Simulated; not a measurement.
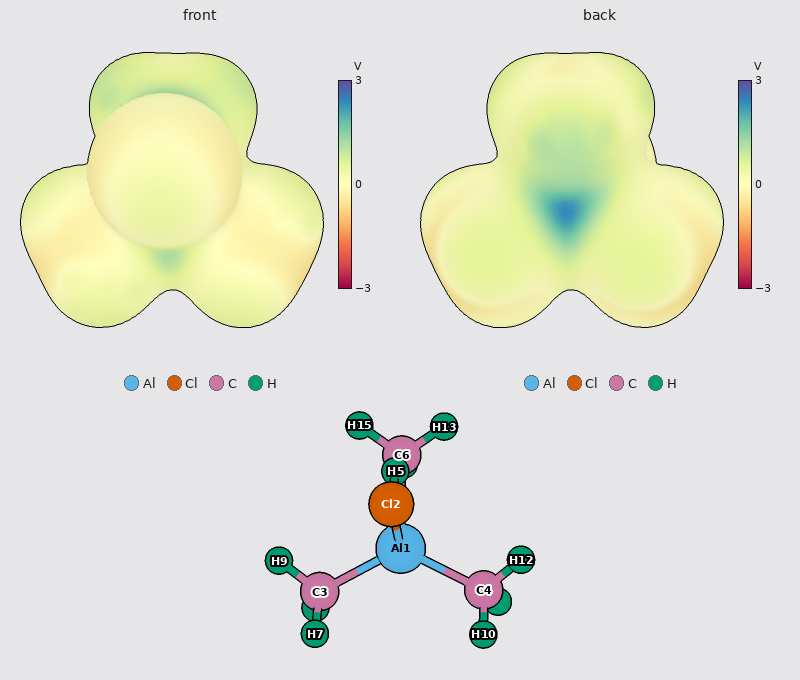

C3H10AlCl. The electrostatic potential painted on the density surface at 0.002 e/bohr³, seen from the front and from behind; red is negative and blue positive. The bare structure is drawn below in the same view.

A transition-state structure; geometry: PBE0-D4/def2-TZVP.

All numbers below come from an electronic-structure code, RKS PBE0-D4/def2-TZVPP.

The calculation's input:

```
crystal:
  periodic: [false, false, false]
  atoms:
    - {symbol: Al, position_ang: [0.006152, -0.209580, -0.064584]}
    - {symbol: Cl, position_ang: [2.089789, 0.612303, -1.310582]}
    - {symbol: C, position_ang: [0.711464, -1.460648, 1.256747]}
    - {symbol: C, position_ang: [-1.244008, -0.677120, -1.488311]}
    - {symbol: H, position_ang: [1.232957, 1.329317, -0.494447]}
    - {symbol: C, position_ang: [-0.098485, 1.721384, 0.558562]}
    - {symbol: H, position_ang: [1.119175, -2.358841, 0.784083]}
    - {symbol: H, position_ang: [-0.078178, -1.791723, 1.940692]}
    - {symbol: H, position_ang: [1.503924, -1.017048, 1.865568]}
    - {symbol: H, position_ang: [-0.954515, -1.602820, -1.993271]}
    - {symbol: H, position_ang: [-2.250948, -0.834954, -1.086785]}
    - {symbol: H, position_ang: [-1.317135, 0.106619, -2.246512]}
    - {symbol: H, position_ang: [-0.399088, 2.496586, -0.151170]}
    - {symbol: H, position_ang: [-0.981163, 1.556327, 1.197044]}
    - {symbol: H, position_ang: [0.660060, 2.130197, 1.232766]}
basis:
  gaussian: {orbitals: def2-TZVPP}
hamiltonian: {xc: pbe0, dispersion: d4}
output: {orbitals: {seedname: orbitals}}
```

Command:

```sh
dft run in.yaml --threads 8 --pin off --events-out ev --progress --plain --max-ram 19148MiB
```

Where is the surface potential most negative and most positive?

The most negative region (about −0.5 V) lies over C3 and C4, the most positive (about +1.9 V) over Al1.

The PBE0-D4/def2-TZVPP run behind this (15 atoms in its input) took 2.3 s (wall time) on 8 threads of AMD EPYC 7B13. The host was shared, so the time is rough. The program was a development build.
